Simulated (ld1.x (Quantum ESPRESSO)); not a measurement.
As: pseudopotential generation

System: arsenic (As, Z = 33), core [Ar] 3d10, reference valence 4s2 4p3, valence charge 5.
Method: PAW potential, PBEsol, scalar-relativistic, made with ld1.x (Quantum ESPRESSO) 7.5.

The input:
```
 &input
   title='As', zed=33., rel=1, dft='PBESOL', iswitch=3,
   config='[Ar] 3d10 4s2 4p3',
   nld=2, rlderiv=2.00, eminld=-3.0, emaxld=5.0, deld=0.02
 /
 &inputp
   pseudotype=3, lpaw=.true., tm=.true., lloc=-1, rcloc=1.80,
   nlcc=.true., new_core_ps=.true., rcore=0.85,
   which_augfun='BESSEL', rmatch_augfun=0.95,
   file_pseudopw='As.UPF', file_wfcaegen='ae.wfc', file_wfcncgen='nc.wfc', file_beta='beta', file_chi='chi', file_wfcusgen='us.wfc'
 /
4
4S  1  0   2.00   0.00  1.20  1.50  0.0
4S  1  0   0.00   1.30  1.20  1.50  0.0
4P  2  1   3.00   0.00  1.60  1.85  0.0
4P  2  1   0.00   3.75  1.60  1.85  0.0
 &test
   configts(1)='4s2 4p3'
 /
```

Hardware: 1 CPU thread, shared host.

Run as:
```bash
ld1.x < As.in > As.out
```

The program's output:
```
     Program LD1 v.7.5
     --------------------------- All-electron run ----------------------------

     As
     scalar relativistic calculation

     atomic number is 33.00
     dft =PBESOL   lsd =0 sic =0 latt =0  beta=0.20 tr2=1.0E-14
     Exchange-correlation= PBESOL
                           (   1   4  10   8   0   0   0)
     mesh =1209 r(mesh) =  99.83237 a.u. xmin = -7.00 dx = 0.01250
     1 Ry =  13.60569312 eV, c = 137.03599908

     n l     nl                  e(Ry)          e(Ha)          e(eV)
     1 0     1S 1( 2.00)      -860.6729      -430.3364    -11710.0509
     2 0     2S 1( 2.00)      -109.1867       -54.5933     -1485.5603
     2 1     2P 1( 6.00)       -95.7684       -47.8842     -1302.9950
     3 0     3S 1( 2.00)       -13.9578        -6.9789      -189.9058
     3 1     3P 1( 6.00)        -9.8096        -4.9048      -133.4666
     3 2     3D 1(10.00)        -2.9872        -1.4936       -40.6427
     4 0     4S 1( 2.00)        -1.0659        -0.5330       -14.5029
     4 1     4P 1( 3.00)        -0.3819        -0.1910        -5.1963

     final scf error:  1.5E-15 reached in  40 iterations

     Etot =   -4518.415180 Ry,   -2259.207590 Ha,  -61476.170341 eV

     Ekin =    4604.970496 Ry,    2302.485248 Ha,   62653.815405 eV
     Encl =  -10894.717877 Ry,   -5447.358938 Ha, -148230.188093 eV
     Eh   =    1935.294932 Ry,     967.647466 Ha,   26331.028953 eV
     Exc  =    -163.962731 Ry,     -81.981366 Ha,   -2230.826606 eV

     normalization and overlap integrals

     s(1S/1S) =  1.000000  <r> =   0.0455  <r2> =    0.0028  r(max) =   0.0299
     s(2S/2S) =  1.000000  <r> =   0.2029  <r2> =    0.0485  r(max) =   0.1701
     s(2P/2P) =  1.000000  <r> =   0.1773  <r2> =    0.0385  r(max) =   0.1358
     s(3S/3S) =  1.000000  <r> =   0.5988  <r2> =    0.4133  r(max) =   0.5239
     s(3P/3P) =  1.000000  <r> =   0.6175  <r2> =    0.4483  r(max) =   0.5239
     s(3D/3D) =  1.000000  <r> =   0.6785  <r2> =    0.5828  r(max) =   0.4740
     s(4S/4S) =  1.000000  <r> =   1.9385  <r2> =    4.3334  r(max) =   1.6136
     s(4P/4P) =  1.000000  <r> =   2.5462  <r2> =    7.6984  r(max) =   1.9709

     ------------------------ End of All-electron run ------------------------

     --------------------- Generating PAW atomic setup --------------------

      Generating local potential from pseudized AE potential:
      Matching radius rcloc =   1.8000

      Local pseudo, rcloc= 1.783 Estimated cut-off energy=     7.71 Ry

      Computing core charge for nlcc:

       r > 0.85 : true rho core
      Core charge pseudized with two Bessel functions
      Integrated core pseudo-charge :  19.60
      Wfc-us  4S rcutus= 1.497  Estimated cut-off energy=    19.26 Ry
      Wfc-us  4S rcutus= 1.497  Estimated cut-off energy=    22.77 Ry
      Wfc-us  4P rcutus= 1.828  Estimated cut-off energy=    22.06 Ry
      Wfc-us  4P rcutus= 1.828  Estimated cut-off energy=    33.36 Ry

     Required augmentation: BESSEL   radius:    0.950000
     Suggested rho cutoff for augmentation:  59.80 Ry

 %%%%%%%%%%%%%%%%%%%%%%%%%%%%%%%%%%%%%%%%%%%%%%%%%%%%%%%%%%%%%%%%%%%%%%%%%%%%%%
     Error in routine new_paw_hamiltonian (1):
     negative rho
 %%%%%%%%%%%%%%%%%%%%%%%%%%%%%%%%%%%%%%%%%%%%%%%%%%%%%%%%%%%%%%%%%%%%%%%%%%%%%%

     stopping ...
```

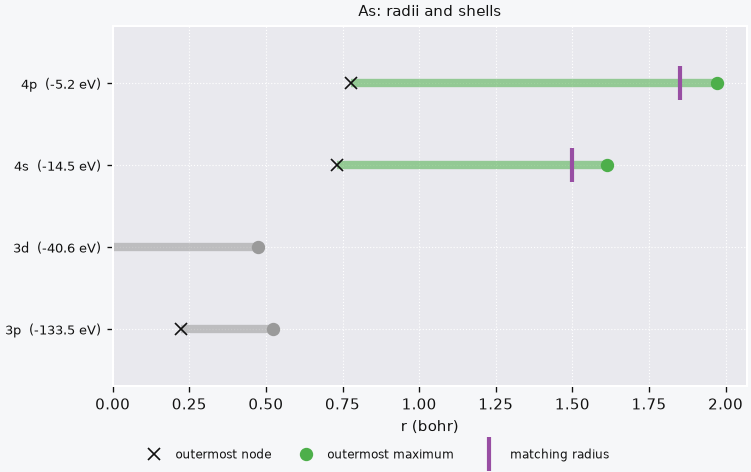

**Figure 1.** Outer shells of the all-electron reference atom: each bar runs from the outermost node (or the nucleus) to the outermost maximum of u(r); the tick is the radius chosen for the pseudo-wave. Shells without a tick have no pseudo-wave of their own. Levels, nodes and maxima are from ld1.x, scalar-relativistic.

- Radii against the shells: 4s: 1.50 bohr, between node and maximum; 4p: 1.85 bohr, between node and maximum.

Outcome:

- outcome: ended with an error

What went wrong:

The generator stopped with the message “new_paw_hamiltonian: negative rho”. In words: the spherical valence density built from the smooth waves and the augmentation charge turned negative at some radius.

Time and hardware: the calculation behind this lasted 0.22 s of wall time on one thread (processor not recorded).
